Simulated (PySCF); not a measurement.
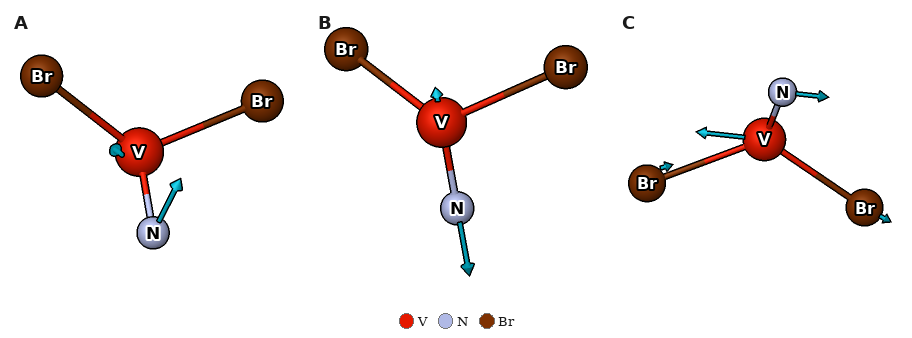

3 normal modes of one molecule or complex, as arrows. Charge 0, singlet. Harmonic vibrations computed with RKS-based PBE0, V def2-SVP, N def2-SVP, Br def2-SVP; non-relativistic; density fitting (PySCF 2.14.0) at a stationary point of the same level.

### Match the panels to the wavenumbers 144 cm⁻¹, 431 cm⁻¹, 1280 cm⁻¹.

A: 144 cm⁻¹, Br–V–N bending
B: 1280 cm⁻¹, V–N stretching
C: 431 cm⁻¹

The search tried a few shapes and spins; others may lie lower.

The PySCF run behind this (4 atoms in its input) took 52 s (wall time) on 4 threads (processor not recorded).
